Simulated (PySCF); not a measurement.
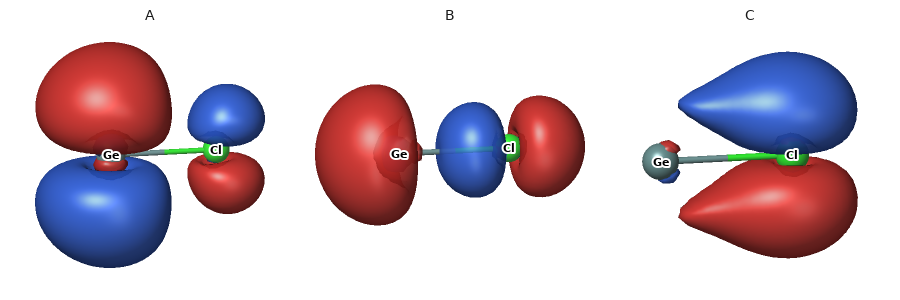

Figure. GeCl (charge +1). Three frontier orbitals, each drawn at the value that holds 80 % of its norm (red and blue are the two phases), in no order; of a degenerate pair one member is drawn.

Computed with PBE0/def2-SVP, non-relativistic Hamiltonian with scalar-relativistic core potentials where named, at a bond length of 2.082 Å (PySCF 2.14.0).

### Label each orbital by symmetry, say whether it is occupied, and order them by energy.

Orbital C: π, occupied, −16.43 eV; mainly on Cl (90 %).
Orbital B: σ, occupied, −16.20 eV; shared between the atoms (Ge 55 %, Cl 45 %).
Orbital A: π, empty, −9.64 eV; mainly on Ge (90 %).
